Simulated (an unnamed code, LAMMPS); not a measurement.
# F in place of O at several sites of amorphous 89SiO2-11P2O5 (mol %) (96 atoms), part 3 of 4

Aim: make F in place of O at several sites of amorphous 89SiO2-11P2O5 (mol %) (96 atoms), relax each, and compare their energies.

unnamed code; Kohn-Sham DFT, PBE, PAW (set soft_2), plane waves.

The cell: 25 Si, 6 P and 65 O. The quench rate of 50 K/ps is many orders above laboratory rates. The starting topology of bonds comes from the classical model. The Brillouin zone is sampled at Γ only, in a cell whose shortest periodic width is 11 Å.

So far. Step 6 (F on a site of O, site O78): The relaxation converged after 16 steps, 2.72 eV below its start, with a largest force component of 0.040 eV/Å.

## 7. F on a site of O, site O95

The site has 2 bonded neighbours (Si2) at 1.62 Å on average. 

Input file input.yaml:

```yaml
crystal:
  lattice:
    - [11.2619, 0.0, 0.0]
    - [0.0, 11.2619, 0.0]
    - [0.0, 0.0, 11.2619]
  atoms:
    [... atom lines 1 to 91 left out ...]
    - { symbol: O, position: [0.13647, 0.03305, 0.24134] }
    - { symbol: O, position: [0.39427, 0.32572, 0.73536] }
    - { symbol: O, position: [0.44412, 0.48392, 0.33187] }
    - { symbol: F, position: [0.51682, 0.79565, 0.0753], spin: 0.6 }
    - { symbol: O, position: [0.50218, 0.56898, 0.12735] }
magnetization:
  spin_polarized: true
kpoints:
  mp_grid: { grid: [1, 1, 1] }
hamiltonian:
  xc: pbe
scf:
  occupations: { method: fermi_dirac, width: 0.025 }
  lower_state_search: "off"
output:
  forces: true
  eigenvalues: true
relax:
  f_tol: 0.05
  max_steps: 90
```

Command:

```
dft run input.yaml --threads 4 --pin off --max-ram 8192MiB --backend cpu --events-out ev --progress --plain --runs-dir out
```

Numbers of over 12 decimals in the logs are rounded to 6 here.

The program printed:

```text
[...]
Crystal: 96 atoms, lattice volume = 1428.351 Å³
Basis set: ecut = 420 eV, 28017 PW (Γ), exchange–correlation on 160×160×160 points (8 copies of the dense FFT grid, shifted against one another)
Bands: 358, of which v1, the nominal top of the filled ones, is band 261 counted from 1 (260 counted from 0)
Symmetry: 1 space group operations
[...]
k-points: 1
[...]
Starting moments: Σ|m| = 1.8 μB on 3 of 96 sites
[...]
SCF iter   1: F=—  HF=-57692.767895 eV  |F-HF|=—  |Δ(HF+E_count)|=         —  Δρ=6.19e-2 (↑6.19e-2 ↓6.01e-2)  dr2=2.03e2  dr2_m=5.16e-1  M=0.126 μB ∫|m|=0.313 μB  β_m=0.30  ethr=3.10e-3  ⟨swp⟩=7.0  Hψ=3496  notcnv=0  defer=35
[...]
SCF iter   7: F=—  HF=-57632.507835 eV  |F-HF|=—  |Δ(HF+E_count)|=   5.85e-3  Δρ=9.36e-4 (↑9.36e-4 ↓8.80e-4)  dr2=2.76e-3  dr2_m=9.71e-3  M=0.944 μB ∫|m|=0.979 μB  β_m=0.30  ethr=2.79e-6  ⟨swp⟩=2.5  Hψ=1068  notcnv=0  defer=178
[...]
SCF iter   9: F=—  HF=-57632.519360 eV  |F-HF|=—  |Δ(HF+E_count)|=   7.31e-3  Δρ=3.12e-4 (↑3.12e-4 ↓3.07e-4)  dr2=4.97e-3  dr2_m=1.20e-4  M=0.977 μB ∫|m|=1.024 μB  β_m=0.49  ethr=2.28e-7  ⟨swp⟩=4.5  Hψ=1588  notcnv=0  defer=178
[...]
SCF iter  12: F=-57632.518364 eV  HF=-57632.518366 eV  |F-HF|=2.16e-6  |Δ(HF+E_count)|=   3.93e-6  Δρ=1.15e-5 (↑1.15e-5 ↓1.14e-5)  dr2=4.23e-6  dr2_m=9.03e-7  M=0.980 μB ∫|m|=1.030 μB  β_m=0.51  ethr=5.94e-9  ⟨swp⟩=5.5  Hψ=2977  notcnv=0
SCF iter  13: F=-57632.518367 eV  HF=-57632.518367 eV  |F-HF|=8.12e-8  |Δ(HF+E_count)|=   9.76e-7  Δρ=6.34e-6 (↑6.34e-6 ↓4.92e-6)  dr2=7.21e-7  dr2_m=2.74e-7  M=0.980 μB ∫|m|=1.030 μB  ethr=8.13e-10  ⟨swp⟩=2.0  Hψ=2442  notcnv=0
SCF 1 converged in 13 iterations: F = -57632.518367 eV  dr2 = 7.21e-7
[...]
relax step   1: F+E_penalty+E_count = -57632.51836709 eV  Δ(F+E_penalty+E_count) = +0.000e0 eV  max|allowed force component| = 4.922e0 eV/Å  Δτ_max = 0.0000 Å  (13 SCF iters, dr2 threshold 6.25e-5 eV, accepted)
[... from here on, the SCF cycles and remarks between the steps are left out ...]
relax step   2: F+E_penalty+E_count = -57633.01823253 eV  Δ(F+E_penalty+E_count) = -4.999e-1 eV  max|allowed force component| = 3.493e0 eV/Å  Δτ_max = 0.0597 Å  (6 SCF iters, dr2 threshold 1.00e-4 eV, accepted)
relax step   3: F+E_penalty+E_count = -57633.68476401 eV  Δ(F+E_penalty+E_count) = -6.665e-1 eV  max|allowed force component| = 1.668e0 eV/Å  Δτ_max = 0.2000 Å  (8 SCF iters, dr2 threshold 1.00e-4 eV, accepted)
relax step   4: F+E_penalty+E_count = -57633.90120879 eV  Δ(F+E_penalty+E_count) = -2.164e-1 eV  max|allowed force component| = 1.332e0 eV/Å  Δτ_max = 0.1948 Å  (7 SCF iters, dr2 threshold 1.00e-4 eV, accepted)
relax step   5: F+E_penalty+E_count = -57633.96816350 eV  Δ(F+E_penalty+E_count) = -6.695e-2 eV  max|allowed force component| = 1.706e0 eV/Å  Δτ_max = 0.2000 Å  (7 SCF iters, dr2 threshold 1.00e-4 eV, accepted)
relax step   6: F+E_penalty+E_count = -57634.24499567 eV  Δ(F+E_penalty+E_count) = -2.768e-1 eV  max|allowed force component| = 5.432e-1 eV/Å  Δτ_max = 0.1463 Å  (7 SCF iters, dr2 threshold 1.00e-4 eV, accepted)
relax step   7: F+E_penalty+E_count = -57634.31989902 eV  Δ(F+E_penalty+E_count) = -7.490e-2 eV  max|allowed force component| = 4.723e-1 eV/Å  Δτ_max = 0.1189 Å  (7 SCF iters, dr2 threshold 2.99e-5 eV, accepted)
relax step   8: F+E_penalty+E_count = -57634.36293342 eV  Δ(F+E_penalty+E_count) = -4.303e-2 eV  max|allowed force component| = 2.594e-1 eV/Å  Δτ_max = 0.0477 Å  (6 SCF iters, dr2 threshold 2.26e-5 eV, accepted)
relax step   9: F+E_penalty+E_count = -57634.39148849 eV  Δ(F+E_penalty+E_count) = -2.856e-2 eV  max|allowed force component| = 1.718e-1 eV/Å  Δτ_max = 0.0482 Å  (6 SCF iters, dr2 threshold 2.03e-5 eV, accepted)
relax step  10: F+E_penalty+E_count = -57634.42089903 eV  Δ(F+E_penalty+E_count) = -2.941e-2 eV  max|allowed force component| = 1.535e-1 eV/Å  Δτ_max = 0.0982 Å  (7 SCF iters, dr2 threshold 8.90e-6 eV, accepted)
relax step  11: F+E_penalty+E_count = -57634.44361784 eV  Δ(F+E_penalty+E_count) = -2.272e-2 eV  max|allowed force component| = 1.640e-1 eV/Å  Δτ_max = 0.0707 Å  (6 SCF iters, dr2 threshold 1.03e-5 eV, accepted)
relax step  12: F+E_penalty+E_count = -57634.50545611 eV  Δ(F+E_penalty+E_count) = -6.184e-2 eV  max|allowed force component| = 3.462e-1 eV/Å  Δτ_max = 0.1970 Å  (8 SCF iters, dr2 threshold 2.15e-5 eV, accepted)
relax step  13: F+E_penalty+E_count = -57634.53424063 eV  Δ(F+E_penalty+E_count) = -2.878e-2 eV  max|allowed force component| = 7.754e-1 eV/Å  Δτ_max = 0.1415 Å  (7 SCF iters, dr2 threshold 1.00e-4 eV, accepted)
relax step  14: F+E_penalty+E_count = -57634.57871192 eV  Δ(F+E_penalty+E_count) = -4.447e-2 eV  max|allowed force component| = 7.654e-1 eV/Å  Δτ_max = 0.2000 Å  (6 SCF iters, dr2 threshold 1.00e-4 eV, accepted)
relax step  15: F+E_penalty+E_count = -57634.63426514 eV  Δ(F+E_penalty+E_count) = -5.555e-2 eV  max|allowed force component| = 3.865e-1 eV/Å  Δτ_max = 0.0396 Å  (5 SCF iters, dr2 threshold 1.00e-4 eV, accepted)
relax step  16: F+E_penalty+E_count = -57634.63317867 eV  Δ(F+E_penalty+E_count) = +1.086e-3 eV  max|allowed force component| = 7.634e-1 eV/Å  Δτ_max = 0.1305 Å  (6 SCF iters, dr2 threshold 3.81e-5 eV, rejected (line search))
relax step  17: F+E_penalty+E_count = -57634.66617966 eV  Δ(F+E_penalty+E_count) = -3.191e-2 eV  max|allowed force component| = 2.037e-1 eV/Å  Δτ_max = 0.0644 Å  (10 SCF iters, accepted)
relax step  18: F+E_penalty+E_count = -57634.67254832 eV  Δ(F+E_penalty+E_count) = -6.369e-3 eV  max|allowed force component| = 2.084e-1 eV/Å  Δτ_max = 0.0317 Å  (6 SCF iters, dr2 threshold 1.06e-5 eV, accepted)
relax step  19: F+E_penalty+E_count = -57634.67625802 eV  Δ(F+E_penalty+E_count) = -3.710e-3 eV  max|allowed force component| = 2.091e-1 eV/Å  Δτ_max = 0.0304 Å  (6 SCF iters, dr2 threshold 1.21e-5 eV, accepted)
relax step  20: F+E_penalty+E_count = -57634.68048355 eV  Δ(F+E_penalty+E_count) = -4.226e-3 eV  max|allowed force component| = 4.278e-2 eV/Å  Δτ_max = 0.0199 Å  (5 SCF iters, dr2 threshold 4.37e-5 eV, accepted)
relax step  21: F+E_penalty+E_count = -57634.68048663 eV  Δ(F+E_penalty+E_count) = -3.080e-6 eV  max|allowed force component| = 4.267e-2 eV/Å  Δτ_max = 0.0000 Å  (4 SCF iters, accepted)
SCF converged after 4 iterations
Magnetization: 1.0000 μB (261.0000 up, 260.0000 down)
Absolute magnetization: 1.0416 μB (∫|ρ↑−ρ↓|, with the PAW one-centre terms)
[...]
Per-site moments (μB) at R_I (Å): [(4.9617295296349225e-5, 0.665823), (0.000730596, 0.654532), (3.307154671471849e-5, 0.671691), (0.000337331, 0.667360), (0.0045611, 0.662811), [...]
Free energy (F): -57634.680487 eV
[...]
Internal energy: -57634.680487 eV  (E = F + TS)
E sigma→0 (E₀):  -57634.680487 eV
Fermi energy:    4.087393 eV
[...]
Σ components = -57634.680487   (vs F -57634.680487, Δ=0.00e0)
--- Forces (eV/Å), atoms counted from 1 ---
  atom   1  Si    -0.00437319     0.00214952     0.00272375
  atom   2  Si     0.00808736     0.00157944    -0.00706050
  atom   3  Si    -0.00803830    -0.01568349    -0.01051923
  atom   4  Si     0.00383206     0.00979428    -0.00072908
[...]
atom  96  O     -0.02033498    -0.03153586     0.02693384
  max |Σ_I F_I| component: 7.15e-5 eV/Å
--- Band table (eV) ---
[...]
--- Relaxed structure (21 steps of the walk, 20 accepted, 0 SCFs on fresh bases) ---
  F+E_penalty+E_count = -57634.68048663 eV   max|allowed force component| = 4.267e-2 eV/Å
  atoms:
    - { symbol: Si, position: [0.935318, 0.715039, 0.687370] }
    - { symbol: Si, position: [0.393409, 0.886236, 0.105708] }
    - { symbol: Si, position: [0.176656, 0.801469, 0.231290] }
    - { symbol: Si, position: [0.417450, 0.434634, 0.479799] }
[...]
- { symbol: O, position: [0.458666, 0.597683, 0.146205] }
```

It took 12 min on 4 threads of Arm Neoverse V2, shared host; peak memory 2.9 GiB; 46 min of CPU time.

The relaxation converged after 21 steps, 2.16 eV below its start, with a largest force component of 0.043 eV/Å.

## 8. F on a site of O, site O47

The site has 2 bonded neighbours (SiP) at 1.59 Å on average. 

Input and log are left out; they have the form of those shown for this kind of step.

Run time: 20 min. Hardware: 4 threads of Arm Neoverse V2, shared host; peak memory 2.9 GiB.

The relaxation converged after 38 steps, 4.57 eV below its start, with a largest force component of 0.048 eV/Å.

## 9. F on a site of O, site O90

The site has 2 bonded neighbours (Si2) at 1.63 Å on average. 

input.yaml, the sections that differ from step 7:

```yaml
crystal:
  lattice:
    - [11.2619, 0.0, 0.0]
    - [0.0, 11.2619, 0.0]
    - [0.0, 0.0, 11.2619]
  atoms:
    [... atom lines 1 to 86 left out ...]
    - { symbol: O, position: [0.71617, 0.29094, 0.43652] }
    - { symbol: O, position: [0.26355, 0.706, 0.69197] }
    - { symbol: O, position: [0.71026, 0.08611, 0.94356] }
    - { symbol: F, position: [0.0481, 0.78928, 0.73662], spin: 0.6 }
    - { symbol: O, position: [0.12606, 0.44544, 0.34332] }
    - { symbol: O, position: [0.13647, 0.03305, 0.24134] }
    - { symbol: O, position: [0.39427, 0.32572, 0.73536] }
    [... atom lines 94 to 96 left out ...]
# magnetization, kpoints, hamiltonian, scf, output, relax: as in step 7
```

The program printed:

```text
[...]
Crystal: 96 atoms, lattice volume = 1428.351 Å³
Basis set: ecut = 420 eV, 28017 PW (Γ), exchange–correlation on 160×160×160 points (8 copies of the dense FFT grid, shifted against one another)
Bands: 358, of which v1, the nominal top of the filled ones, is band 261 counted from 1 (260 counted from 0)
Symmetry: 1 space group operations
[...]
k-points: 1
[...]
Starting moments: Σ|m| = 1.8 μB on 3 of 96 sites
[...]
SCF iter   1: F=—  HF=-57692.629305 eV  |F-HF|=—  |Δ(HF+E_count)|=         —  Δρ=6.19e-2 (↑6.19e-2 ↓6.02e-2)  dr2=2.02e2  dr2_m=5.14e-1  M=0.115 μB ∫|m|=0.306 μB  β_m=0.30  ethr=3.10e-3  ⟨swp⟩=7.0  Hψ=3495  notcnv=0  defer=34
[...]
SCF iter   8: F=—  HF=-57632.577270 eV  |F-HF|=—  |Δ(HF+E_count)|=   3.67e-3  Δρ=6.29e-4 (↑6.20e-4 ↓6.29e-4)  dr2=5.12e-4  dr2_m=4.87e-3  M=0.766 μB ∫|m|=0.797 μB  β_m=0.30  ethr=6.83e-7  ⟨swp⟩=2.5  Hψ=1059  notcnv=0  defer=180
[...]
SCF iter  10: F=—  HF=-57632.581368 eV  |F-HF|=—  |Δ(HF+E_count)|=   2.66e-3  Δρ=2.13e-4 (↑2.13e-4 ↓1.45e-4)  dr2=3.05e-3  dr2_m=1.27e-4  M=0.821 μB ∫|m|=0.858 μB  β_m=0.46  ethr=3.63e-8  ⟨swp⟩=4.0  Hψ=1540  notcnv=0  defer=180
[...]
SCF iter  14: F=-57632.580864 eV  HF=-57632.580865 eV  |F-HF|=6.64e-8  |Δ(HF+E_count)|=   3.23e-6  Δρ=8.38e-6 (↑8.38e-6 ↓6.41e-6)  dr2=1.11e-6  dr2_m=5.04e-7  M=0.838 μB ∫|m|=0.878 μB  β_m=0.59  ethr=1.06e-9  ⟨swp⟩=3.5  Hψ=2679  notcnv=0
SCF iter  15: F=-57632.580865 eV  HF=-57632.580865 eV  |F-HF|=1.76e-8  |Δ(HF+E_count)|=   9.11e-7  Δρ=3.96e-6 (↑3.77e-6 ↓3.96e-6)  dr2=2.57e-7  dr2_m=1.41e-7  M=0.839 μB ∫|m|=0.880 μB  ethr=2.13e-10  ⟨swp⟩=3.0  Hψ=2552  notcnv=0
SCF 1 converged in 15 iterations: F = -57632.580865 eV  dr2 = 2.57e-7
[...]
relax step   1: F+E_penalty+E_count = -57632.58086548 eV  Δ(F+E_penalty+E_count) = +0.000e0 eV  max|allowed force component| = 5.276e0 eV/Å  Δτ_max = 0.0000 Å  (15 SCF iters, dr2 threshold 6.25e-5 eV, accepted)
[... from here on, the SCF cycles and remarks between the steps are left out ...]
relax step   2: F+E_penalty+E_count = -57633.03744666 eV  Δ(F+E_penalty+E_count) = -4.566e-1 eV  max|allowed force component| = 3.583e0 eV/Å  Δτ_max = 0.0553 Å  (6 SCF iters, dr2 threshold 1.00e-4 eV, accepted)
relax step   3: F+E_penalty+E_count = -57633.29470760 eV  Δ(F+E_penalty+E_count) = -2.573e-1 eV  max|allowed force component| = 2.090e0 eV/Å  Δτ_max = 0.2000 Å  (12 SCF iters, dr2 threshold 1.00e-4 eV, accepted)
relax step   4: F+E_penalty+E_count = -57633.56119932 eV  Δ(F+E_penalty+E_count) = -2.665e-1 eV  max|allowed force component| = 5.498e-1 eV/Å  Δτ_max = 0.1600 Å  (15 SCF iters, dr2 threshold 1.00e-4 eV, accepted)
relax step   5: F+E_penalty+E_count = -57633.58337482 eV  Δ(F+E_penalty+E_count) = -2.218e-2 eV  max|allowed force component| = 1.801e-1 eV/Å  Δτ_max = 0.0142 Å  (10 SCF iters, dr2 threshold 2.09e-5 eV, accepted)
relax step   6: F+E_penalty+E_count = -57633.59343979 eV  Δ(F+E_penalty+E_count) = -1.006e-2 eV  max|allowed force component| = 1.674e-1 eV/Å  Δτ_max = 0.0571 Å  (16 SCF iters, accepted)
relax step   7: F+E_penalty+E_count = -57633.59810090 eV  Δ(F+E_penalty+E_count) = -4.661e-3 eV  max|allowed force component| = 9.262e-2 eV/Å  Δτ_max = 0.0174 Å  (9 SCF iters, dr2 threshold 3.01e-6 eV, accepted)
relax step   8: F+E_penalty+E_count = -57633.60682976 eV  Δ(F+E_penalty+E_count) = -8.729e-3 eV  max|allowed force component| = 1.235e-1 eV/Å  Δτ_max = 0.0392 Å  (10 SCF iters, dr2 threshold 2.63e-6 eV, accepted)
relax step   9: F+E_penalty+E_count = -57633.62878015 eV  Δ(F+E_penalty+E_count) = -2.195e-2 eV  max|allowed force component| = 4.833e-1 eV/Å  Δτ_max = 0.0661 Å  (8 SCF iters, dr2 threshold 4.67e-6 eV, accepted)
relax step  10: F+E_penalty+E_count = -57633.74772193 eV  Δ(F+E_penalty+E_count) = -1.189e-1 eV  max|allowed force component| = 1.598e0 eV/Å  Δτ_max = 0.1849 Å  (8 SCF iters, dr2 threshold 1.00e-4 eV, accepted)
relax step  11: F+E_penalty+E_count = -57633.96446391 eV  Δ(F+E_penalty+E_count) = -2.167e-1 eV  max|allowed force component| = 1.604e0 eV/Å  Δτ_max = 0.2000 Å  (7 SCF iters, dr2 threshold 1.00e-4 eV, accepted)
relax step  12: F+E_penalty+E_count = -57634.00528006 eV  Δ(F+E_penalty+E_count) = -4.082e-2 eV  max|allowed force component| = 1.367e0 eV/Å  Δτ_max = 0.1967 Å  (7 SCF iters, dr2 threshold 1.00e-4 eV, accepted)
relax step  13: F+E_penalty+E_count = -57634.33214150 eV  Δ(F+E_penalty+E_count) = -3.269e-1 eV  max|allowed force component| = 1.200e0 eV/Å  Δτ_max = 0.1940 Å  (7 SCF iters, dr2 threshold 1.00e-4 eV, accepted)
relax step  14: F+E_penalty+E_count = -57634.42076169 eV  Δ(F+E_penalty+E_count) = -8.862e-2 eV  max|allowed force component| = 1.358e0 eV/Å  Δτ_max = 0.2000 Å  (7 SCF iters, dr2 threshold 1.00e-4 eV, accepted)
relax step  15: F+E_penalty+E_count = -57634.61035180 eV  Δ(F+E_penalty+E_count) = -1.896e-1 eV  max|allowed force component| = 3.607e-1 eV/Å  Δτ_max = 0.1474 Å  (6 SCF iters, dr2 threshold 1.00e-4 eV, accepted)
relax step  16: F+E_penalty+E_count = -57634.59598633 eV  Δ(F+E_penalty+E_count) = +1.437e-2 eV  max|allowed force component| = 5.117e-1 eV/Å  Δτ_max = 0.2000 Å  (8 SCF iters, dr2 threshold 9.19e-6 eV, rejected (line search))
relax step  17: F+E_penalty+E_count = -57634.66156561 eV  Δ(F+E_penalty+E_count) = -5.121e-2 eV  max|allowed force component| = 9.638e-2 eV/Å  Δτ_max = 0.0878 Å  (9 SCF iters, accepted)
relax step  18: F+E_penalty+E_count = -57634.66875513 eV  Δ(F+E_penalty+E_count) = -7.190e-3 eV  max|allowed force component| = 9.665e-2 eV/Å  Δτ_max = 0.0230 Å  (8 SCF iters, accepted)
relax step  19: F+E_penalty+E_count = -57634.68772680 eV  Δ(F+E_penalty+E_count) = -1.897e-2 eV  max|allowed force component| = 2.409e-1 eV/Å  Δτ_max = 0.1020 Å  (9 SCF iters, accepted)
relax step  20: F+E_penalty+E_count = -57634.74759905 eV  Δ(F+E_penalty+E_count) = -5.987e-2 eV  max|allowed force component| = 5.045e-1 eV/Å  Δτ_max = 0.1940 Å  (6 SCF iters, dr2 threshold 5.80e-5 eV, accepted)
relax step  21: F+E_penalty+E_count = -57634.83314415 eV  Δ(F+E_penalty+E_count) = -8.555e-2 eV  max|allowed force component| = 5.463e-1 eV/Å  Δτ_max = 0.0782 Å  (5 SCF iters, dr2 threshold 1.00e-4 eV, accepted)
relax step  22: F+E_penalty+E_count = -57634.84961871 eV  Δ(F+E_penalty+E_count) = -1.647e-2 eV  max|allowed force component| = 1.112e0 eV/Å  Δτ_max = 0.1954 Å  (6 SCF iters, dr2 threshold 1.00e-4 eV, accepted)
relax step  23: F+E_penalty+E_count = -57634.92305793 eV  Δ(F+E_penalty+E_count) = -7.344e-2 eV  max|allowed force component| = 5.989e-1 eV/Å  Δτ_max = 0.2000 Å  (7 SCF iters, dr2 threshold 1.00e-4 eV, accepted)
relax step  24: F+E_penalty+E_count = -57634.93703806 eV  Δ(F+E_penalty+E_count) = -1.398e-2 eV  max|allowed force component| = 3.058e-1 eV/Å  Δτ_max = 0.2000 Å  (7 SCF iters, dr2 threshold 1.00e-4 eV, accepted)
relax step  25: F+E_penalty+E_count = -57634.95116435 eV  Δ(F+E_penalty+E_count) = -1.413e-2 eV  max|allowed force component| = 5.402e-1 eV/Å  Δτ_max = 0.2000 Å  (6 SCF iters, dr2 threshold 2.44e-5 eV, accepted)
relax step  26: F+E_penalty+E_count = -57634.93853927 eV  Δ(F+E_penalty+E_count) = +1.263e-2 eV  max|allowed force component| = 1.987e-1 eV/Å  Δτ_max = 0.2000 Å  (6 SCF iters, dr2 threshold 7.61e-5 eV, rejected (line search))
relax step  27: F+E_penalty+E_count = -57634.97063320 eV  Δ(F+E_penalty+E_count) = -1.947e-2 eV  max|allowed force component| = 1.088e-1 eV/Å  Δτ_max = 0.0510 Å  (9 SCF iters, accepted)
relax step  28: F+E_penalty+E_count = -57634.97114528 eV  Δ(F+E_penalty+E_count) = -5.121e-4 eV  max|allowed force component| = 8.094e-2 eV/Å  Δτ_max = 0.1000 Å  (9 SCF iters, accepted)
relax step  29: F+E_penalty+E_count = -57634.97367278 eV  Δ(F+E_penalty+E_count) = -2.528e-3 eV  max|allowed force component| = 9.141e-2 eV/Å  Δτ_max = 0.1002 Å  (9 SCF iters, accepted)
relax step  30: F+E_penalty+E_count = -57634.97537155 eV  Δ(F+E_penalty+E_count) = -1.699e-3 eV  max|allowed force component| = 2.737e-2 eV/Å  Δτ_max = 0.0265 Å  (5 SCF iters, dr2 threshold 4.62e-6 eV, accepted)
relax step  31: F+E_penalty+E_count = -57634.97537376 eV  Δ(F+E_penalty+E_count) = -2.207e-6 eV  max|allowed force component| = 2.762e-2 eV/Å  Δτ_max = 0.0000 Å  (4 SCF iters, accepted)
SCF converged after 4 iterations
Magnetization: 1.0000 μB (261.0000 up, 260.0000 down)
Absolute magnetization: 1.0593 μB (∫|ρ↑−ρ↓|, with the PAW one-centre terms)
[...]
Per-site moments (μB) at R_I (Å): [(2.5360069896262963e-5, 0.655039), (1.6644579379867272e-6, 0.664478), (5.991351561882483e-6, 0.670986), (1.6513316338946735e-6, 0.662776), (0.000100384, 0.660129), [...]
Free energy (F): -57634.975374 eV
[...]
Internal energy: -57634.975374 eV  (E = F + TS)
E sigma→0 (E₀):  -57634.975374 eV
Fermi energy:    4.058203 eV
[...]
Σ components = -57634.975374   (vs F -57634.975374, Δ=0.00e0)
--- Forces (eV/Å), atoms counted from 1 ---
  atom   1  Si     0.00866133     0.00363226     0.00139040
  atom   2  Si    -0.00085832     0.00014665    -0.00509444
  atom   3  Si     0.00565948     0.00420398     0.00724061
  atom   4  Si    -0.00177089     0.00351887    -0.00099876
[...]
atom  96  O     -0.00234076    -0.00684085     0.00164416
  max |Σ_I F_I| component: 3.02e-5 eV/Å
--- Band table (eV) ---
[...]
--- Relaxed structure (31 steps of the walk, 29 accepted, 0 SCFs on fresh bases) ---
  F+E_penalty+E_count = -57634.97537376 eV   max|allowed force component| = 2.762e-2 eV/Å
  atoms:
    - { symbol: Si, position: [0.911867, 0.716336, 0.697941] }
    - { symbol: Si, position: [0.403751, 0.878133, 0.105293] }
    - { symbol: Si, position: [0.181437, 0.796566, 0.231594] }
    - { symbol: Si, position: [0.428326, 0.438118, 0.465599] }
[...]
- { symbol: O, position: [0.495648, 0.573229, 0.121849] }
```

Run time: 18 min. Hardware: 4 threads; peak memory 2.9 GiB; 71 min of CPU time.

The relaxation converged after 31 steps, 2.39 eV below its start, with a largest force component of 0.028 eV/Å.

A closer look about the F atom, after relaxation: 10 atoms, nearest first, numbered in the order of the input, with positions taken from that point.

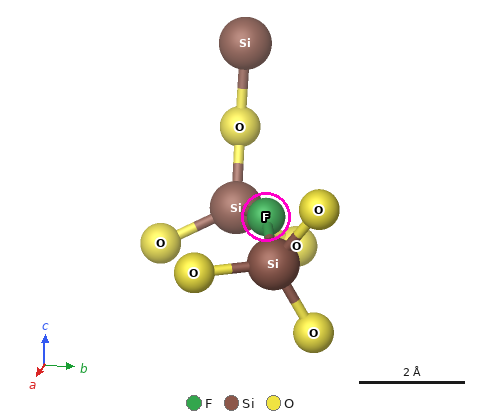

The atoms of the table, within 3.7 Å (arrows a, b, c point along x, y, z); some may hide others; the central atom is ringed.

```
atom      x      y      z  distance (Å)  bonds  moment (μB)
 F90   0.00   0.00   0.00          0.00      2         0.00
 Si1  -1.50  -0.84  -0.39          1.76      4         0.00
 Si8   1.71   0.46  -0.34          1.81      4         0.00
 O39  -2.21   0.25  -1.31          2.58      2         0.00
 O36   2.00   1.36   0.94          2.59      2         0.00
 O88   2.39  -0.96  -0.43          2.61      2         0.00
 O60  -0.97  -2.20  -1.07          2.63      2         0.00
 O73   1.57   1.27  -1.71          2.65      2         0.00
 O56  -2.29  -0.95   0.98          2.67      2         0.00
 Si5  -2.49  -0.94   2.61          3.73      4         0.00
```

The column of bonds counts only the pairs O-Si within 2.12 Å, O-P within 2.11 Å, Si-F within 2.05 Å; other neighbours, such as metal atoms beside each other in a compound, aren't counted, and periodic images can show an atom twice.

The largest move is 0.83 Å, by O84.

[end of part 3 of 4]

[Logs are printed without paths, hosts, clocks, repeated set-up lines and the standing remarks that a program may print on its own settings, such as how far it seeks lower states.]

[Hosts, paths, dates, database ids (printed as entryN), source tags and the programs' standing remarks are cut or masked in the printed files.]
